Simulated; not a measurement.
**Single-point calculation of GaAs**

System: GaAs (Pm-3m, 2 atoms in the cell).
Method: DFT, PBE, plane waves, PAW, no spin polarisation.

The structure was built on a prototype by a generator. The geometry comes from this level: r2SCAN. It belongs to a series of runs on one base structure; here: drawn settings.

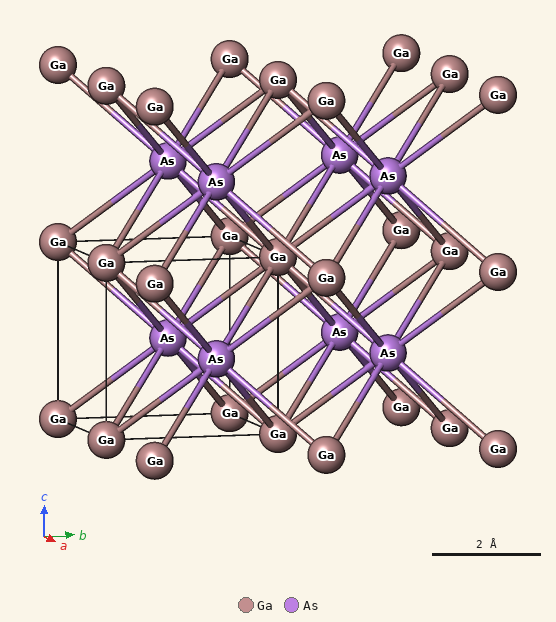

*The structure (ball-and-stick view of the cell of the calculation, repeated 2 × 2 × 2, seen slightly off an axis).*

## Input
```yaml
crystal:
  lattice:
    - [3.3286687154, 0.0, 0.0]
    - [0.0, 3.3286687154, 0.0]
    - [0.0, 0.0, 3.3286687154]
  atoms:
    - { symbol: Ga, position: [0.0, 0.0, 0.0] }
    - { symbol: As, position: [0.5, 0.5, 0.5] }
kpoints:
  mp_grid: { grid: [6, 6, 6] }
hamiltonian:
  xc: pbe
scf:
  occupations: { method: fermi_dirac, width: 0.02 }
output:
  optics:
    e_range: [0, 20]
    de: 0.1
    sigma: 0.25
    scissors: 0
    scheme: fermi_dirac
    drude_damping: 0.1
    bands: { spectra_wanted_up_to: 20 }
    kdotp_interpolation: "off"
  write_density: true
  write_potential: true
  elf: true
  volumetric_format: npy
```

Hardware: 4 threads of Arm Neoverse V1, 24 GiB of memory available, shared host.

Command:
```bash
dft run input.yaml --threads 4 --pin off --max-ram 3686MiB --backend cpu --events-out ev --progress --plain --runs-dir out
```

## What the program printed
```
Engine: dft, aarch64-unknown-linux-gnu
Pseudopotentials: kind: paw
Pseudopotential: Ga, paw, valence charge 13, recommended cutoff 420 eV (normal), Ga.paw
Pseudopotential: As, paw, valence charge 15, recommended cutoff 420 eV (normal), As.paw
Functional definition: PBE
  parameter kappa = 0.804
  parameter beta = 0.06672455060314922
  exchange = pbe_x(kappa = kappa, mu = beta*pi^2/3)
  correlation = pbe_c(beta = beta)
Crystal: 2 atoms, lattice volume = 36.882 Å³
Basis set: ecut = 420 eV, 739 PW (Γ)
Bands: 18, of which v1, the nominal top of the filled ones, is band 14 counted from 1 (13 counted from 0)
Symmetry: 48 space group operations
Space group: Pm-3m (ITA 221), of the structure as read, at distance tolerance 3.3e-5 Å
k-points: 20 of 216
Non-local potential: Ga, projectors of the file, l = 0: 2, l = 1: 2, l = 2: 3, l = 3: 1
Non-local potential: As, projectors of the file, l = 0: 2, l = 1: 2, l = 2: 3, l = 3: 1
PAW form: soft (Blöchl's): semilocal exchange-correlation on the pseudo side does not see the compensation charge
PAW one-centre angular grid: Ga, 590 points (default); XC on 64 Gauss nodes
PAW one-centre angular grid: As, 590 points (default); XC on 64 Gauss nodes
Initial density: superposition of atomic densities (neutral atoms: chi_scale 0, normalization atom), corrected by the library's trained network
Initial wavefunctions: pseudopotential atomic-orbital guess
Functional: x = pbe(κ = 0.804, μ = 0.2195149727645171), c = pbe(β = 0.06672455060314922)
SCF iter   1: F=—  HF=-8638.771112 eV  |F-HF|=—  |Δ(HF+E_count)|=         —  Δρ=1.55e-3  dr2=1.27e-3  ethr=1.77e-3  ⟨swp⟩=5.8  Hψ=3666  notcnv=0  defer=1
automatic band count: the SCF goes on with 22 bands, as 18 were too few: the levels above may hold too much charge
preconditioner: auto → none  [insulator: Δε(μ)=0.055 eV  Ē_g=19.006 eV  σ=0.020 eV  W_gap=0.56  n_scr=6 (ndim 8)  ℏωp=25.9 eV  f_vac=0.000  D(μ)=2.38/eV (n_scr^D=26)  ε∞_Penn≈2.9]
SCF iter   2: F=—  HF=-8638.770636 eV  |F-HF|=—  |Δ(HF+E_count)|=   4.76e-4  Δρ=6.28e-4  dr2=5.54e-5  ethr=4.54e-6  ⟨swp⟩=2.2  Hψ=867  notcnv=0  defer=48
SCF iter   3: F=—  HF=-8638.770665 eV  |F-HF|=—  |Δ(HF+E_count)|=   2.89e-5  Δρ=2.90e-4  dr2=1.18e-5  ethr=1.98e-7  ⟨swp⟩=2.0  Hψ=674  notcnv=0  defer=48
SCF iter   4: F=—  HF=-8638.770677 eV  |F-HF|=—  |Δ(HF+E_count)|=   1.27e-5  Δρ=1.18e-4  dr2=2.36e-6  ethr=4.22e-8  ⟨swp⟩=2.0  Hψ=561  notcnv=0  defer=48
SCF iter   5: F=—  HF=-8638.770686 eV  |F-HF|=—  |Δ(HF+E_count)|=   8.37e-6  Δρ=1.65e-5  dr2=8.23e-8  ethr=8.41e-9  ⟨swp⟩=2.0  Hψ=574  notcnv=0  defer=48
SCF iter   6: F=—  HF=-8638.770686 eV  |F-HF|=—  |Δ(HF+E_count)|=   5.92e-8  Δρ=2.29e-6  dr2=1.24e-9  ethr=2.94e-10  ⟨swp⟩=2.0  Hψ=657  notcnv=0  defer=48
SCF iter   7: F=—  HF=-8638.770686 eV  |F-HF|=—  |Δ(HF+E_count)|=  2.78e-10  Δρ=1.05e-6  dr2=1.77e-10  ethr=4.43e-12  ⟨swp⟩=2.0  Hψ=610  notcnv=0  defer=48
SCF iter   8: F=-8638.770686 eV  HF=-8638.770686 eV  |F-HF|=1.46e-11  |Δ(HF+E_count)|=  8.55e-11  Δρ=2.26e-7  dr2=8.81e-12  ethr=1.00e-12  ⟨swp⟩=5.0  Hψ=1789  notcnv=0
SCF 1 converged in 8 iterations: F = -8638.770686 eV  dr2 = 8.81e-12
  greatest PAW one-centre occupation: 0.999 electrons in one spin orbital (limit 2), on the As atom at site 1 (counted from 0), in its partial waves of l = 2
```

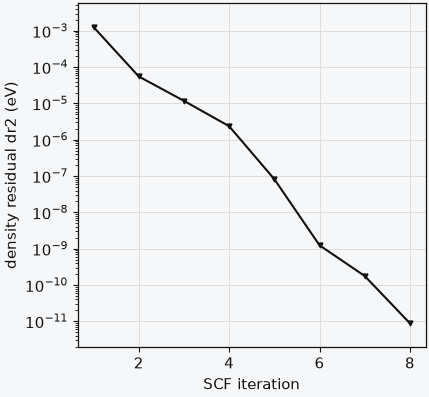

*Convergence of the self-consistent field: density residual dr2 against the SCF iteration.*

The residual falls at every step.

```
NSCF: frozen V_eff on 20 k-points
SCF converged after 8 iterations
Free energy (F): -8638.770686 eV
Harris-Foulkes:  -8638.770686 eV  (|F-HF|=1.46e-11)
Internal energy: -8638.767831 eV  (E = F + TS)
E sigma→0 (E₀):  -8638.769258 eV
Entropy (-TS):   -0.002855 eV (-1.428 meV/atom)
Fermi energy:    11.402735 eV
--- Per-component energies (eV) ---
  E_band       = -231.021825
  E_kinetic    = 217.469030
  E_local      = -3199.254855  (includes V_loc(G=0)·N_el)
  E_nonlocal   = -248.144723
  E_hartree    = 1654.934332
  E_xc         = -148.887409
  E_vxc        = -137.736827  (∫ρ·V_xc dr)
  E_paw        = -3820.425357  (= ΣΔE_a)
  E_vpaw       = -173.223221  (= ΣTr[D̂ρ^β])
  E_aug_tail   = -0.000080  (compensation charges beyond the density's cutoff)
  E_ewald      = -3094.458769
  E_smearing   = -0.002855  (= −TS)
  E_closure    = 0.000000  (closes the sum)
  Σ components = -8638.770686   (vs F -8638.770686, Δ=0.00e0)
--- Band table (eV; the first three rows and the last of 20) ---
  k-point 0: bands = ["-24.4861", "-24.4861", "-24.4777", "-24.4777", "-24.4777", "-3.4549", "-3.4549", "-3.3496", "-3.3496", "-3.3496", "-2.2966", "9.3231", "10.7051", "10.7051", "10.7051", "16.1534", "16.1534", "21.3483", "21.3483", "21.3483", "26.5845", "26.5845"]
  k-point 1: bands = ["-24.4860", "-24.4833", "-24.4784", "-24.4784", "-24.4776", "-3.4525", "-3.4333", "-3.3609", "-3.3609", "-3.3487", "-1.9668", "7.1544", "11.0534", "11.0534", "11.5670", "16.4843", "18.1785", "19.9531", "19.9531", "20.0898", "25.0916", "26.3445"]
  k-point 2: bands = ["-24.4858", "-24.4799", "-24.4799", "-24.4778", "-24.4775", "-3.4478", "-3.3921", "-3.3832", "-3.3832", "-3.3470", "-1.0573", "4.3936", "11.9917", "11.9917", "12.7231", "16.8008", "17.4558", "17.5231", "17.5231", "21.9617", "23.6285", "27.2677"]
  k-point 19: bands = ["-24.4839", "-24.4839", "-24.4839", "-24.4690", "-24.4690", "-3.4569", "-3.4569", "-3.4569", "-3.2953", "-3.2953", "2.5518", "8.6901", "8.6901", "8.6901", "9.1802", "10.8471", "10.8471", "10.8471", "31.3914", "31.3914", "31.3914", "33.8837"]
```

## File rho_z.tsv
```
# z_ang	rho[e/angstrom^3]
# format = dft-planar-average/11
# lattice	3.328668715	0.000000000	0.000000000
# lattice	0.000000000	3.328668715	0.000000000
# lattice	0.000000000	0.000000000	3.328668715
# sites	2
# site	31	0.000000000	0.000000000	0.000000000
# site	33	1.664334358	1.664334358	1.664334358
0.000000	1.622094e0
0.138695	1.368840e0
0.277389	8.694803e-1
0.416084	4.992812e-1
0.554778	3.324840e-1
0.693473	2.790546e-1
0.832167	2.752573e-1
0.970862	3.133553e-1
1.109556	4.254000e-1
1.248251	6.650772e-1
1.386945	1.041800e0
1.525640	1.429488e0
1.664334	1.599255e0
1.803029	1.429488e0
1.941723	1.041800e0
2.080418	6.650772e-1
2.219112	4.254000e-1
2.357807	3.133553e-1
2.496502	2.752573e-1
2.635196	2.790546e-1
2.773891	3.324840e-1
2.912585	4.992812e-1
3.051280	8.694803e-1
3.189974	1.368840e0
```

## File optics_head.txt
```
# E[eV]	eps2_interband_xx	eps2_interband_yy	eps2_interband_zz	eps2_interband_xy	eps2_interband_xz	eps2_interband_yz	eps1_interband_xx	eps1_interband_yy	eps1_interband_zz	eps1_interband_xy	eps1_interband_xz	eps1_interband_yz	eps2_xx	eps2_yy	eps2_zz	eps2_xy	eps2_xz	eps2_yz	eps1_xx	eps1_yy	eps1_zz	eps1
# format = dft-optics/6
# intraband_term = drude
# n_periodic_directions = 3
# eps1_interband_at_0(xx yy zz xy xz yz) = 186.646213 186.646213 186.646213 0.000000 -0.000000 -0.000000
# eps1_interband_at_0_completed(xx yy zz) = 186.705226 186.705226 186.705226
# k_sum = mesh_points (output.optics.kdotp_interpolation: off)
# f_sum_interband_n_eff(xx yy zz) = 9.087028 9.087028 9.087028
# f_sum_interband_n_eff_momentum_only(xx yy zz) = 7.591771 7.591771 7.591771
# fermi_ev = 11.402735
# fermi_mp_grid = 6 6 6
# fermi_mp_shift = 0 0 0
# occupation_method = fermi_dirac
# smearing_width_ev = 2e-2
# intraband_participation_number = 29.084443 of 216 mesh points
# intraband_mesh_spread = 1.666431
# drude_damping_ev = 1e-1
# drude_plasma_energy_squared_ev2(xx yy zz xy xz yz) = 155.669897 155.669897 155.669897 0.000000 0.000000 -0.000000
# drude_plasma_energy_ev(xx yy zz) = 12.476774 12.476774 12.476774
# intraband_mesh_error_estimate(xx yy zz lowest highest) = +0.463513 +0.463513 +0.463513 +0.463513 +0.463513
# f_sum_intraband_n_eff(xx yy zz) = 4.163914 4.163914 4.163914
# unresolved_interband_energy_squared_ev2(xx yy zz xy xz yz) = 0.000000 0.000000 0.000000 0.000000 0.000000 0.000000
# f_sum_unresolved_interband_n_eff(xx yy zz) = 0.000000 0.000000 0.000000
# f_sum_n_eff(xx yy zz) = 13.250943 13.250943 13.250943 of n_electrons = 28.000000
# loss_f_sum_n_eff(xx yy zz) = 13.247583 13.247583 13.247583
# perfect_screening_sum(xx yy zz) = 0.999994 0.999994 0.999994
# perfect_screening_sum_on_rows(xx yy zz) = 0.999994 0.999994 0.999994
# perfect_screening_limit(xx yy zz) = 1.000000 1.000000 1.000000
# the maxima of the summed bands' own loss function (the loss_summed_bands columns) are measured between the rows too: peak_sampling_summed_bands says what part of their heights the rows count for, and missed_extrema_summed_bands lists those of which they count for under four fifths, the half width
# peak_sampling_summed_bands_xx(least_part_sampled least_sampled_at_ev n_extrema n_missed) = 9.923012e-1 10.147817124862065 9 0
# peak_sampling_summed_bands_yy(least_part_sampled least_sampled_at_ev n_extrema n_missed) = 9.923012e-1 10.147817124862073 9 0
# peak_sampling_summed_bands_zz(least_part_sampled least_sampled_at_ev n_extrema n_missed) = 9.923012e-1 10.147817124862076 9 0
# peak_sampling_completed and missed_extrema_completed say the same of the loss function that is bounded in the bands left out (the loss_completed columns), of its maxima between two points that are bounded alone
# peak_sampling_completed_xx(least_part_sampled least_sampled_at_ev n_extrema n_missed) = 9.939797e-1 10.142149572063952 10 0
# peak_sampling_completed_yy(least_part_sampled least_sampled_at_ev n_extrema n_missed) = 9.939797e-1 10.14214957206396 10 0
# peak_sampling_completed_zz(least_part_sampled least_sampled_at_ev n_extrema n_missed) = 9.939797e-1 10.142149572063964 10 0
# n_bands = 41
# n_bands_set_by = photon_energy
# the loss_summed_bands columns' heights are not shown to be converged in n_bands (drawn for output.optics.bands)
# valid_up_to_ev = 25.879466
# evaluated_top_ev = 83.300000
# all_electron_strengths = true
# band_completion = completed
# the eps1, eps2 and loss_summed_bands columns, and eps_inf_summed_bands or eps1_interband_at_0, are the summed bands' own on every row. eps_inf is eps_inf_completed where that is given along all three axes. loss_summed_bands is the loss function of that eps1 and eps2 (beside carriers the total's).
# response = whole
# tolerance = 0.01
# method = lanczos_chains
# lanczos_steps = 6
# chains_run = together
# ended_by = wanted_rows_settled
# boundable_up_to_ev = 26.629464
# wanted_up_to_ev = 20.000000
# the run works to bound the rows up to wanted_up_to_ev and no higher ones, so that a peak of the completed columns over that energy may read nan with no warning: a higher spectra_wanted_up_to under output.optics.bands (a deck at auto types it in the place of auto) has the run work for it too
# bound_at_0(xx yy zz) = bounded bounded bounded
# rows_by_bound_xx(bounded bounds_too_wide limited_by_band_error limited_by_mesh_spread above_boundable_range not_finite) = 200 0 0 0 0 0
# rows_by_bound_yy(bounded bounds_too_wide limited_by_band_error limited_by_mesh_spread above_boundable_range not_finite) = 200 0 0 0 0 0
# rows_by_bound_zz(bounded bounds_too_wide limited_by_band_error limited_by_mesh_spread above_boundable_range not_finite) = 200 0 0 0 0 0
# bounded_ranges_ev_xx = 0.100000-20.000000
# bounded_ranges_ev_yy = 0.100000-20.000000
# bounded_ranges_ev_zz = 0.100000-20.000000
```

## Results in brief

```json
{"quantity": "outcome", "value": "converged"}
{"quantity": "space group (tolerance 0.01 Å)", "value": "Pm-3m (221)"}
{"quantity": "electrons treated", "value": "28"}
{"quantity": "free energy", "value": "−8638.7707 eV"}
{"quantity": "Fermi energy", "value": "11.403 eV"}
{"quantity": "band gap", "value": "none (metallic)"}
{"quantity": "wall time", "value": "2.7 s (CPU time 7.8 s)"}
{"quantity": "peak memory", "value": "0.34 GiB"}
```

## Notes

Settings chosen away from the usual ones: drawn settings. The program warns: the optical spectrum is taken on partly filled bands.
